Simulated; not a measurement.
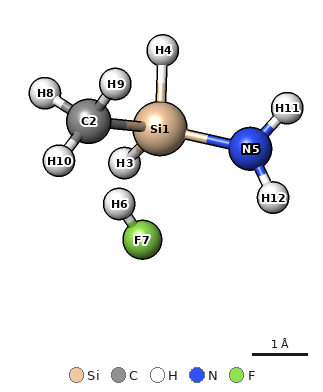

This is the input geometry for a relaxation of CH₈FNSi (started from a transition state, displaced along its imaginary mode). Style: ball-and-stick. Shown at a tilt.

Theory: RKS PBE0-D4/def2-TZVP.

Input file:
```yaml
crystal:
  periodic: [false, false, false]
  atoms:
    - {symbol: Si, position_ang: [0.003633, 0.661087, 0.327301]}
    - {symbol: C, position_ang: [0.607703, -1.191659, 0.554012]}
    - {symbol: H, position_ang: [-0.982630, 1.002440, 1.407899]}
    - {symbol: H, position_ang: [1.282420, 1.237922, 0.697108]}
    - {symbol: N, position_ang: [-0.258516, 1.355009, -1.226180]}
    - {symbol: H, position_ang: [-0.925221, -1.020669, -0.011938]}
    - {symbol: F, position_ang: [-1.653410, -0.685428, -0.288944]}
    - {symbol: H, position_ang: [0.923185, -1.142724, 1.600577]}
    - {symbol: H, position_ang: [1.480662, -1.242566, -0.100564]}
    - {symbol: H, position_ang: [0.141124, -2.208281, 0.468352]}
    - {symbol: H, position_ang: [0.424103, 2.004510, -1.584303]}
    - {symbol: H, position_ang: [-1.043054, 1.230258, -1.843318]}
basis:
  gaussian: {orbitals: def2-TZVP}
hamiltonian: {xc: pbe0, dispersion: d4}
relax: {f_tol: 0.005, max_steps: 200}
```

Predict the outcome.

Answer. Over 28 accepted moves (32 points after the start) the energy falls by 1.722 eV. The largest force component goes from 7.8 to 0.0014 eV/Å. The line search rejected the trial steps at points 8, 20, 24, 27 of the run, counted from 0. The largest move after the best rigid fit is that of H6, 1.39 Å. By element the largest moves are H 1.39 Å, F 1.07 Å, N 0.56 Å, Si 0.40 Å, C 0.37 Å. Among the contacts that change: C2–H6 1.643 → 3.101 Å, Si1–F7 2.222 → 3.483 Å, Si1–H6 1.951 → 2.721 Å, H6–F7 0.848 → 0.961 Å. Bond angles that change, for instance: Si1–C2–H10 136.0° → 110.1°, C2–Si1–H4 94.3° → 110.5°, C2–Si1–N5 122.1° → 108.3°. The run took roughly 4 core-minutes on a shared host.

Step by step:

```csv
step,"E − E(0), eV","largest force component, eV/Å",note
0,0.0000,7.8020,
1,-0.7714,1.1290,
2,-1.0019,0.9605,
3,-1.1152,1.0490,
4,-1.1612,0.6716,
5,-1.2036,0.3123,
6,-1.2138,0.2288,
7,-1.2197,0.8963,
8,-1.2181,1.2200,rejected
9,-1.2375,0.4521,
10,-1.2500,0.2632,
11,-1.2650,0.5866,
12,-1.2718,1.5340,
13,-1.3015,1.1180,
15,-1.4111,1.3740,
16,-1.4752,1.6660,
17,-1.6054,0.8652,
18,-1.6732,0.4725,
19,-1.6788,0.4000,
20,-1.6488,0.4793,rejected
22,-1.7104,0.0871,
23,-1.7157,0.0295,
24,-1.7103,0.5410,rejected
25,-1.7163,0.2629,
26,-1.7203,0.0800,
27,-1.7202,0.1284,rejected
29,-1.7214,0.0309,
30,-1.7215,0.0179,
31,-1.7215,0.0076,
32,-1.7215,0.0014,
```

Final geometry:

```xyz
12

Si    0.2940    0.7079    0.6015
C     0.8826   -1.0452    0.7603
H    -0.7679    1.0457    1.5823
H     1.4269    1.6595    0.7897
N    -0.4622    0.8964   -0.9782
H    -1.4980   -0.4025   -1.1197
F    -2.0432   -1.1928   -1.1466
H     1.3089   -1.2202    1.7509
H     1.6557   -1.2691    0.0205
H     0.0503   -1.7354    0.6064
H     0.1614    0.8152   -1.7722
H    -1.0087    1.7405   -1.0948
```

The end point in the same view:

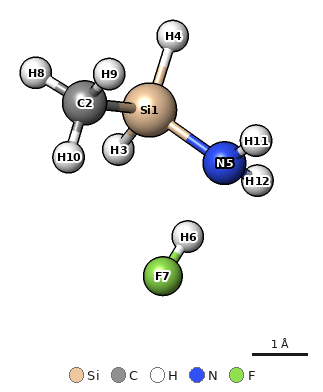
